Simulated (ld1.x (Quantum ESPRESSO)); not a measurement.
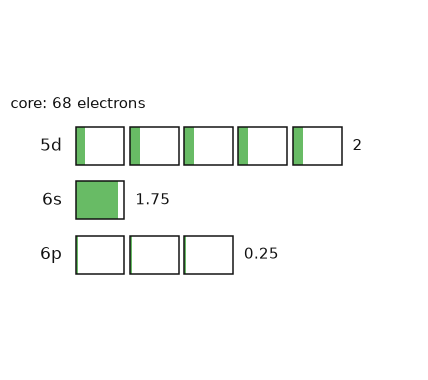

The valence shells of the reference configuration: a box for each of the 2l + 1 orbitals, shaded by the share of the shell that is filled, with the electron count at the right.

Pseudopotential generation: Hf (part 1 of 2)

Hafnium (Hf, Z = 72), core [Xe] 4f14, reference valence 5d2 6s1.75 6p0.25, valence charge 4. Computed at this level: ultrasoft potential, LDA (PZ), scalar-relativistic, made with ld1.x (Quantum ESPRESSO) 7.5.

**Input**
```
 &input
   title='Hf', zed=72., rel=1, dft='PZ', iswitch=3,
   config='[Xe] 4f14 5d2 6s1.75 6p0.25',
   nld=3, rlderiv=5.10, eminld=-2.0, emaxld=5.0, deld=0.02
 /
 &inputp
   pseudotype=3, tm=.true., lloc=-1, rcloc=2.50,
   nlcc=.true., new_core_ps=.true., rcore=2.55,
   which_augfun='PSQ', rmatch_augfun_nc=.true.,
   file_pseudopw='Hf.UPF', file_wfcaegen='ae.wfc', file_wfcncgen='nc.wfc', file_beta='beta', file_chi='chi', file_wfcusgen='us.wfc'
 /
6
6S  1  0   1.75   0.00  2.95  3.40  0.0
6S  1  0   0.00   3.65  2.95  3.40  0.0
6P  2  1   0.25   0.00  3.90  4.70  0.0
6P  2  1   0.00   2.80  3.90  4.70  0.0
5D  3  2   2.00   0.00  2.20  2.50  0.0
5D  3  2   0.00   2.65  2.20  2.50  0.0
 &test
   configts(1)='5d2 6s1.75 6p0.25'
 /
```

**Input of the test run**
```
 &input
   title='Hf', zed=72., rel=1, dft='PZ', iswitch=2,
   config='[Xe] 4f14 5d2 6s1.75 6p0.25'
 /
 &test
   file_pseudo='Hf.UPF', nconf=10,
   configts(1)='5d2 6s1.75 6p0.25',
   configts(2)='5d2 6s2 6p0',
   configts(3)='5d2 6s1 6p0',
   configts(4)='5d2 6s0 6p0',
   configts(5)='5d3 6s0 6p0',
   configts(6)='5d2.5 6s1.5 6p0',
   configts(7)='5d2 6s1 6p1',
   configts(8)='5d3 6s1 6p0',
   configts(9)='5d2 6s1.75 6p0.25', lsdts(9)=1,
   configts(10)='5d2 6s2 6p0', lsdts(10)=1
 /
```

Hardware: 1 CPU thread, shared host.

Run as:
```bash
ld1.x < Hf.in > Hf.out
```

**The program's output**
```
     Program LD1 v.7.5
     --------------------------- All-electron run ----------------------------

     Hf
     scalar relativistic calculation

     atomic number is 72.00
     dft =PZ   lsd =0 sic =0 latt =0  beta=0.20 tr2=1.0E-14
     Exchange-correlation= PZ
                           (   1   1   0   0   0   0   0)
     mesh =1271 r(mesh) =  99.31870 a.u. xmin = -7.00 dx = 0.01250
     1 Ry =  13.60569312 eV, c = 137.03599908

     n l     nl                  e(Ry)          e(Ha)          e(eV)
     1 0     1S 1( 2.00)     -4794.5066     -2397.2533    -65232.5852
     2 0     2S 1( 2.00)      -820.0590      -410.0295    -11157.4707
     2 1     2P 1( 6.00)      -720.3364      -360.1682     -9800.6763
     3 0     3S 1( 2.00)      -186.8337       -93.4168     -2542.0013
     3 1     3P 1( 6.00)      -157.0471       -78.5236     -2136.7347
     4 0     4S 1( 2.00)       -37.6135       -18.8068      -511.7581
     4 1     4P 1( 6.00)       -27.8369       -13.9184      -378.7403
     3 2     3D 1(10.00)      -121.7326       -60.8663     -1656.2569
     5 0     5S 1( 2.00)        -4.9650        -2.4825       -67.5523
     5 1     5P 1( 6.00)        -2.6527        -1.3264       -36.0919
     4 2     4D 1(10.00)       -15.2032        -7.6016      -206.8500
     4 3     4F 1(14.00)        -1.2801        -0.6400       -17.4162
     5 2     5D 1( 2.00)        -0.2345        -0.1172        -3.1905
     6 0     6S 1( 1.75)        -0.4054        -0.2027        -5.5160
     6 1     6P 1( 0.25)        -0.1223        -0.0612        -1.6646

     final scf error:  8.7E-15 reached in  33 iterations

     Etot =  -30138.339143 Ry,  -15069.169571 Ha, -410052.993615 eV

     Ekin =   33018.444396 Ry,   16509.222198 Ha,  449238.821855 eV
     Encl =  -74369.762251 Ry,  -37184.881125 Ha,-1011852.162817 eV
     Eh   =   11810.093134 Ry,    5905.046567 Ha,  160684.502930 eV
     Exc  =    -597.114422 Ry,    -298.557211 Ha,   -8124.155583 eV

     normalization and overlap integrals

     s(1S/1S) =  1.000000  <r> =   0.0190  <r2> =    0.0005  r(max) =   0.0120
     s(2S/2S) =  1.000000  <r> =   0.0804  <r2> =    0.0076  r(max) =   0.0679
     s(2P/2P) =  1.000000  <r> =   0.0717  <r2> =    0.0063  r(max) =   0.0556
     s(3S/3S) =  1.000000  <r> =   0.2088  <r2> =    0.0499  r(max) =   0.1917
     s(3P/3P) =  1.000000  <r> =   0.2087  <r2> =    0.0505  r(max) =   0.1893
     s(4S/4S) =  1.000000  <r> =   0.4685  <r2> =    0.2479  r(max) =   0.4375
     s(4P/4P) =  1.000000  <r> =   0.4979  <r2> =    0.2822  r(max) =   0.4599
     s(3D/3D) =  1.000000  <r> =   0.1890  <r2> =    0.0419  r(max) =   0.1550
     s(5S/5S) =  1.000000  <r> =   1.1343  <r2> =    1.4488  r(max) =   1.0109
     s(5P/5P) =  1.000000  <r> =   1.3428  <r2> =    2.0531  r(max) =   1.1599
     s(4D/4D) =  1.000000  <r> =   0.5354  <r2> =    0.3327  r(max) =   0.4716
     s(4F/4F) =  1.000000  <r> =   0.6772  <r2> =    0.5952  r(max) =   0.4542
     s(5D/5D) =  1.000000  <r> =   2.4647  <r2> =    7.5822  r(max) =   1.6876
     s(6S/6S) =  1.000000  <r> =   3.4050  <r2> =   13.2281  r(max) =   2.8529
     s(6P/6P) =  1.000000  <r> =   4.9988  <r2> =   29.0553  r(max) =   3.9982

     ------------------------ End of All-electron run ------------------------

     --------------------- Generating US pseudopotential ---------------------

      Generating local potential from pseudized AE potential:
      Matching radius rcloc =   2.5000

      Local pseudo, rcloc= 2.518 Estimated cut-off energy=     3.89 Ry

      Computing core charge for nlcc:

       r > 2.58 : true rho core
      Core charge pseudized with two Bessel functions
      Integrated core pseudo-charge :   4.82
      Wfc-us  6S rcutus= 3.398  Estimated cut-off energy=     4.08 Ry
      Wfc-us  6S rcutus= 3.398  Estimated cut-off energy=     4.87 Ry
      Wfc-us  6P rcutus= 4.704  Estimated cut-off energy=     3.48 Ry
      Wfc-us  6P rcutus= 4.704  Estimated cut-off energy=     5.37 Ry
      Wfc-us  5D rcutus= 2.518  Estimated cut-off energy=    18.05 Ry
      Wfc-us  5D rcutus= 2.518  Estimated cut-off energy=    15.69 Ry

     Q pseudized with Bessel functions
     Expected ecutrho=      85.1532 due to l1=  2   l2=  2

     ------------------- End of pseudopotential generation -------------------

     --------------------------- All-electron run ----------------------------

     Hf
     scalar relativistic calculation

     atomic number is 72.00
     dft =PZ   lsd =0 sic =0 latt =0  beta=0.20 tr2=1.0E-14
     Exchange-correlation= PZ
                           (   1   1   0   0   0   0   0)
     mesh =1271 r(mesh) =  99.31870 a.u. xmin = -7.00 dx = 0.01250
     1 Ry =  13.60569312 eV, c = 137.03599908

     n l     nl                  e(Ry)          e(Ha)          e(eV)
     1 0     1S 1( 2.00)     -4794.5066     -2397.2533    -65232.5852
     2 0     2S 1( 2.00)      -820.0590      -410.0295    -11157.4707
     2 1     2P 1( 6.00)      -720.3364      -360.1682     -9800.6763
     3 0     3S 1( 2.00)      -186.8337       -93.4168     -2542.0013
     3 1     3P 1( 6.00)      -157.0471       -78.5236     -2136.7347
     4 0     4S 1( 2.00)       -37.6135       -18.8068      -511.7581
     4 1     4P 1( 6.00)       -27.8369       -13.9184      -378.7403
     3 2     3D 1(10.00)      -121.7326       -60.8663     -1656.2569
     5 0     5S 1( 2.00)        -4.9650        -2.4825       -67.5523
     5 1     5P 1( 6.00)        -2.6527        -1.3264       -36.0919
     4 2     4D 1(10.00)       -15.2032        -7.6016      -206.8500
     4 3     4F 1(14.00)        -1.2801        -0.6400       -17.4162
     5 2     5D 1( 2.00)        -0.2345        -0.1172        -3.1905
     6 0     6S 1( 1.75)        -0.4054        -0.2027        -5.5160
     6 1     6P 1( 0.25)        -0.1223        -0.0612        -1.6646

     final scf error:  8.7E-15 reached in  33 iterations

     Etot =  -30138.339143 Ry,  -15069.169571 Ha, -410052.993615 eV

     Ekin =   33018.444396 Ry,   16509.222198 Ha,  449238.821855 eV
     Encl =  -74369.762251 Ry,  -37184.881125 Ha,-1011852.162817 eV
     Eh   =   11810.093134 Ry,    5905.046567 Ha,  160684.502930 eV
     Exc  =    -597.114422 Ry,    -298.557211 Ha,   -8124.155583 eV

     normalization and overlap integrals

     s(1S/1S) =  1.000000  <r> =   0.0190  <r2> =    0.0005  r(max) =   0.0120
     s(2S/2S) =  1.000000  <r> =   0.0804  <r2> =    0.0076  r(max) =   0.0679
     s(2P/2P) =  1.000000  <r> =   0.0717  <r2> =    0.0063  r(max) =   0.0556
     s(3S/3S) =  1.000000  <r> =   0.2088  <r2> =    0.0499  r(max) =   0.1917
     s(3P/3P) =  1.000000  <r> =   0.2087  <r2> =    0.0505  r(max) =   0.1893
     s(4S/4S) =  1.000000  <r> =   0.4685  <r2> =    0.2479  r(max) =   0.4375
     s(4P/4P) =  1.000000  <r> =   0.4979  <r2> =    0.2822  r(max) =   0.4599
     s(3D/3D) =  1.000000  <r> =   0.1890  <r2> =    0.0419  r(max) =   0.1550
     s(5S/5S) =  1.000000  <r> =   1.1343  <r2> =    1.4488  r(max) =   1.0109
     s(5P/5P) =  1.000000  <r> =   1.3428  <r2> =    2.0531  r(max) =   1.1599
     s(4D/4D) =  1.000000  <r> =   0.5354  <r2> =    0.3327  r(max) =   0.4716
     s(4F/4F) =  1.000000  <r> =   0.6772  <r2> =    0.5952  r(max) =   0.4542
     s(5D/5D) =  1.000000  <r> =   2.4647  <r2> =    7.5822  r(max) =   1.6876
     s(6S/6S) =  1.000000  <r> =   3.4050  <r2> =   13.2281  r(max) =   2.8529
     s(6P/6P) =  1.000000  <r> =   4.9988  <r2> =   29.0553  r(max) =   3.9982

     ------------------------ End of All-electron run ------------------------

     Computing logarithmic derivative in   5.10185
     Computing logarithmic derivative in   5.10185
     Computing the partial wave expansion
     R is outside the sphere for l=    0 j= 0.00
     R is outside the sphere for l=    0 j= 0.00
     R is outside the sphere for l=    1 j= 0.00
     R is outside the sphere for l=    1 j= 0.00
     R is outside the sphere for l=    2 j= 0.00
     R is outside the sphere for l=    2 j= 0.00

     ---------------------- Testing the pseudopotential ----------------------

     Hf
     scalar relativistic calculation

     atomic number is 72.00   valence charge is  4.00
     dft =PZ   lsd =0 sic =0 latt =0  beta=0.20 tr2=1.0E-14
     mesh =1271 r(mesh) =  99.31870 xmin = -7.00 dx = 0.01250

     n l     nl             e AE (Ry)        e PS (Ry)    De AE-PS (Ry)
     3 2     5D   1( 2.00)       -0.23450       -0.23450        0.00000
     1 0     6S   1( 1.75)       -0.40542       -0.40542        0.00000
     2 1     6P   1( 0.25)       -0.12234       -0.12234        0.00000

     eps = 2.2E-15  iter =  3

     Etot =  -30138.339143 Ry,  -15069.169571 Ha, -410052.993615 eV
     Etotps =    -9.816317 Ry,      -4.908158 Ha,    -133.557792 eV

     Ekin =       4.025099 Ry,       2.012550 Ha,      54.764263 eV
     Encl =     -13.070848 Ry,      -6.535424 Ha,    -177.837950 eV
     Ehrt =       4.817471 Ry,       2.408736 Ha,      65.545035 eV
     Ecxc =      -6.422761 Ry,      -3.211380 Ha,     -87.386115 eV
     (Ecc =      -4.073455 Ry,      -2.036727 Ha,     -55.422174 eV)
     Epseu=       0.834722 Ry,       0.417361 Ha,      11.356975 eV

     ---------------------- End of pseudopotential test ----------------------
```

**Output of the test run (extracts)**
```
     ---------------------- Testing the pseudopotential ----------------------

     Hf
     scalar relativistic calculation

     atomic number is 72.00   valence charge is  4.00
     dft =PZ   lsd =0 sic =0 latt =0  beta=0.20 tr2=1.0E-14
     mesh =1271 r(mesh) =  99.31870 xmin = -7.00 dx = 0.01250

     n l     nl             e AE (Ry)        e PS (Ry)    De AE-PS (Ry)
     3 2     5D   1( 2.00)       -0.23450       -0.23450        0.00000
     1 0     6S   1( 1.75)       -0.40542       -0.40542        0.00000
     2 1     6P   1( 0.25)       -0.12234       -0.12234        0.00000

     eps = 2.2E-15  iter =  3

     Etot =  -30138.339143 Ry,  -15069.169572 Ha, -410052.993618 eV
     Etotps =    -9.816317 Ry,      -4.908158 Ha,    -133.557792 eV

     Ekin =       4.025099 Ry,       2.012550 Ha,      54.764263 eV
     Encl =     -13.070848 Ry,      -6.535424 Ha,    -177.837950 eV
     Ehrt =       4.817471 Ry,       2.408736 Ha,      65.545035 eV
     Ecxc =      -6.422761 Ry,      -3.211380 Ha,     -87.386115 eV
     (Ecc =      -4.073455 Ry,      -2.036727 Ha,     -55.422174 eV)
     Epseu=       0.834722 Ry,       0.417361 Ha,      11.356975 eV

     ---------------------- End of pseudopotential test ----------------------

     ---------------------- Testing the pseudopotential ----------------------

     Hf
     scalar relativistic calculation

     atomic number is 72.00   valence charge is  4.00
     dft =PZ   lsd =0 sic =0 latt =0  beta=0.20 tr2=1.0E-14
     mesh =1271 r(mesh) =  99.31870 xmin = -7.00 dx = 0.01250

     n l     nl             e AE (Ry)        e PS (Ry)    De AE-PS (Ry)
     3 2     5D   1( 2.00)       -0.21114       -0.21025       -0.00089
     1 0     6S   1( 2.00)       -0.38723       -0.38735        0.00012
     2 1     6P   1( 0.00)       -0.10797       -0.10824        0.00027

     eps = 2.5E-15  iter = 15

     Etot =  -30138.409397 Ry,  -15069.204699 Ha, -410053.949474 eV
     Etotps =    -9.886567 Ry,      -4.943284 Ha,    -134.513603 eV
     dEtot_ae =      -0.070254 Ry
     dEtot_ps =      -0.070251 Ry,   Delta E=      -0.000003 Ry

     Ekin =       3.955248 Ry,       1.977624 Ha,      53.813896 eV
     Encl =     -13.202284 Ry,      -6.601142 Ha,    -179.626226 eV
     Ehrt =       4.908163 Ry,       2.454081 Ha,      66.778954 eV
     Ecxc =      -6.456207 Ry,      -3.228104 Ha,     -87.841176 eV
     (Ecc =      -4.073455 Ry,      -2.036727 Ha,     -55.422174 eV)
     Epseu=       0.908513 Ry,       0.454257 Ha,      12.360950 eV

     ---------------------- End of pseudopotential test ----------------------

     ---------------------- Testing the pseudopotential ----------------------

     Hf
     scalar relativistic calculation

     atomic number is 72.00   valence charge is  4.00
     dft =PZ   lsd =0 sic =0 latt =0  beta=0.20 tr2=1.0E-14
     mesh =1271 r(mesh) =  99.31870 xmin = -7.00 dx = 0.01250

     n l     nl             e AE (Ry)        e PS (Ry)    De AE-PS (Ry)
     3 2     5D   1( 2.00)       -0.69706       -0.69067       -0.00639  !
     1 0     6S   1( 1.00)       -0.82771       -0.82809        0.00038
     2 1     6P   1( 0.00)       -0.47939       -0.48165        0.00226

     eps = 7.3E-09  iter =201

     Etot =  -30137.806834 Ry,  -15068.903417 Ha, -410045.751188 eV
     Etotps =    -9.283394 Ry,      -4.641697 Ha,    -126.307007 eV
     dEtot_ae =       0.532309 Ry
     dEtot_ps =       0.532923 Ry,   Delta E=      -0.000614 Ry

     Ekin =       4.056415 Ry,       2.028208 Ha,      55.190338 eV
     Encl =     -11.251160 Ry,      -5.625580 Ha,    -153.079835 eV
     Ehrt =       3.187303 Ry,       1.593652 Ha,      43.365468 eV
     Ecxc =      -6.118695 Ry,      -3.059348 Ha,     -83.249087 eV
     (Ecc =      -4.073455 Ry,      -2.036727 Ha,     -55.422174 eV)
     Epseu=       0.842744 Ry,       0.421372 Ha,      11.466110 eV

     ---------------------- End of pseudopotential test ----------------------
```

(Continued in part 2.) Outcome of the run: generated, with a ghost state.

The run behind this took 1.8 s of wall time on one thread (processor not recorded).
